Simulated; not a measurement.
# C3H3F3O2 (methyl trifluoroacetate) at CCSD/6-31G(d) (spherical functions)

What is the vertical singlet–triplet gap of C3H3F3O2 (methyl trifluoroacetate) at CCSD/6-31G* (spherical functions)? 

The results are computed with an electronic-structure code.

64 further runs of the same task are left out: 64 set aside as unsound or not needed. Runs told in other sessions of the task aren't counted.

### 1 The structure to begin with

C3H3F3O2 has 11 atoms, charge 0, and is taken as a singlet. As SMILES, `COC(=O)C(F)(F)F`. Geometry: relaxed at PBE0-D4/def2-TZVP. This is one conformer, not always the lowest.

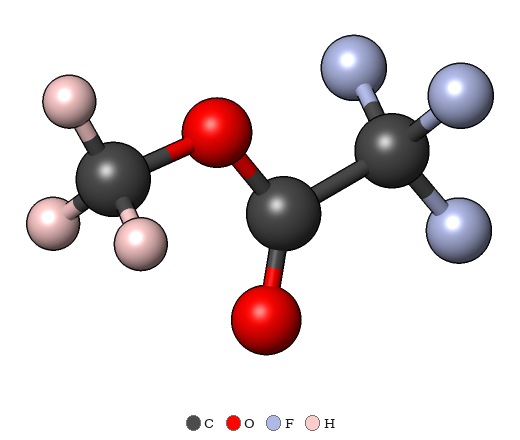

Viewed from a chosen angle; carbon dark grey, oxygen red, fluorine light blue, hydrogen pink.

### 2 A single-point energy at CCSD/6-31G(d) (spherical functions)

in.yaml

```yaml
crystal:
  periodic: [false, false, false]
  atoms:
    - {symbol: C, position_ang: [0.987340, -1.388300, 0.800210]}
    - {symbol: O, position_ang: [0.048370, -0.316560, 0.677640]}
    - {symbol: C, position_ang: [-0.029210, 0.230460, -0.520820]}
    - {symbol: O, position_ang: [0.592550, -0.074050, -1.492370]}
    - {symbol: C, position_ang: [-1.073790, 1.368470, -0.504200]}
    - {symbol: F, position_ang: [-0.719200, 2.313270, 0.367600]}
    - {symbol: F, position_ang: [-1.175430, 1.917080, -1.701670]}
    - {symbol: F, position_ang: [-2.270350, 0.900460, -0.147950]}
    - {symbol: H, position_ang: [0.921890, -1.718460, 1.833240]}
    - {symbol: H, position_ang: [1.992680, -1.035020, 0.570100]}
    - {symbol: H, position_ang: [0.725140, -2.197350, 0.118230]}
basis:
  gaussian: {orbitals: 6-31G_st_-spherical.json}
correlation: {method: ccsd, frozen_orbitals: {C: 1, F: 1, H: 0, O: 1}}
accuracy: high
scf: {omitted_lower_state_checks: [cluster_reference, increment]}
```

The basis set 6-31G* is read from a file made from the Basis Set Exchange's data (not shown).

Run with:

```bash
$ dft run in.yaml --threads 1 --pin off --max-ram 3480MiB --events-out events.jsonl --progress --plain --runs-dir runs
```

Output, cut to the lines that bear on the results:

```text
Warning: RAYON_NUM_THREADS=1 ignored (pool sized by the plan → 1); use --threads N
Functional definition: HF
  name "HF"
[...]
2801 factors; integrals over basis functions are off by at most 9.4e-9 eV
[...]
mean field -15330.80772257 eV, -563.3967922096 hartree, gradient 7.5e-8 eV, S^2 0.000000; 0 other end points of the search recorded, 0 dependent functions left out
8 core orbitals not correlated: weight in the atoms' cores, before any rotation towards them, 1.000 or more for the frozen orbitals, at most 0.000 for the correlated occupied ones
reference -15330.80772257 eV, -563.3967922096 hartree; 24, 24 occupied and 86, 86 virtual orbitals, 2801 factors
second order -33.34025682 eV of doubles, -0.00000000 eV of singles
cycle   1  -32.97072075 eV  change    3.7e-1 eV  update   1.4e-1
[...]
cycle  21  -34.01856754 eV  change   -4.6e-9 eV  update   2.3e-9
Total energy: -15364.82629011 eV, -564.6469515082 hartree
Checks for a lower state left out: cluster_reference, increment
```

Run time: 2 min. Hardware: 1 thread of Arm Neoverse V1, shared host; peak memory 1.4 GiB.

### 3 The triplet

job.yaml

```yaml
crystal:
  periodic: [false, false, false]
  atoms:
    - {symbol: C, position_ang: [0.987340, -1.388300, 0.800210]}
    - {symbol: O, position_ang: [0.048370, -0.316560, 0.677640]}
    - {symbol: C, position_ang: [-0.029210, 0.230460, -0.520820]}
    - {symbol: O, position_ang: [0.592550, -0.074050, -1.492370]}
    - {symbol: C, position_ang: [-1.073790, 1.368470, -0.504200]}
    - {symbol: F, position_ang: [-0.719200, 2.313270, 0.367600]}
    - {symbol: F, position_ang: [-1.175430, 1.917080, -1.701670]}
    - {symbol: F, position_ang: [-2.270350, 0.900460, -0.147950]}
    - {symbol: H, position_ang: [0.921890, -1.718460, 1.833240]}
    - {symbol: H, position_ang: [1.992680, -1.035020, 0.570100]}
    - {symbol: H, position_ang: [0.725140, -2.197350, 0.118230]}
basis:
  gaussian: {orbitals: 6-31G_st_-spherical.json}
correlation: {method: ccsd, frozen_orbitals: {C: 1, F: 1, H: 0, O: 1}}
magnetization: {spin_polarized: true, initial_magnetization: 2}
total_charge: 0
accuracy: high
scf: {omitted_lower_state_checks: [cluster_reference, increment]}
```

The basis set 6-31G* is read from a file made from the Basis Set Exchange's data (not shown).

Run with:

```bash
$ dft run job.yaml --threads 1 --pin off --max-ram 3480MiB --events-out events.jsonl --progress --plain --runs-dir runs
```

Output, cut to the lines that bear on the results:

```text
Warning: RAYON_NUM_THREADS=1 ignored (pool sized by the plan → 1); use --threads N
[... 2 set-up lines as earlier in the session ...]
[...]
2801 factors; integrals over basis functions are off by at most 9.4e-9 eV
[...]
mean field -15326.38075813 eV, -563.2341042673 hartree, gradient 5.3e-8 eV, S^2 2.014957; 5 other end points of the search recorded, 0 dependent functions left out
8 core orbitals not correlated: weight in the atoms' cores, before any rotation towards them, 1.000 or more for the frozen orbitals, at most 0.000 for the correlated occupied ones
reference -15326.38075813 eV, -563.2341042673 hartree; 25, 23 occupied and 85, 87 virtual orbitals, 2801 factors
second order -31.70556572 eV of doubles, -0.00000000 eV of singles
cycle   1  -31.88082069 eV  change   -1.8e-1 eV  update   1.4e-1
[...]
cycle  31  -32.91987060 eV  change  -9.3e-10 eV  update   4.9e-9
Total energy: -15359.30062874 eV, -564.4438871982 hartree
Checks for a lower state left out: cluster_reference, increment
```

It took 11 min on 1 thread of Arm Neoverse V1, shared host; peak memory 2.9 GiB.

### 4 What came out

At CCSD/6-31G* (spherical functions), 8 core orbitals frozen:

| quantity | value |
| --- | --- |
| singlet: total energy | -564.64695 Eh |
| singlet: correlation energy (8 core orbitals frozen) | -1250.2 mEh |
| singlet: T1 diagnostic | 0.014 |
| triplet: total energy | -564.44389 Eh |
| triplet: correlation energy (8 core orbitals frozen) | -1209.8 mEh |
| triplet: ⟨S²⟩ of the reference determinant | 2.015 |
| triplet: T1 diagnostic | 0.019 |
| vertical energy of the triplet above the singlet | 5.526 eV |

At this shape the triplet lies 5.53 eV (127 kcal/mol) above the singlet.
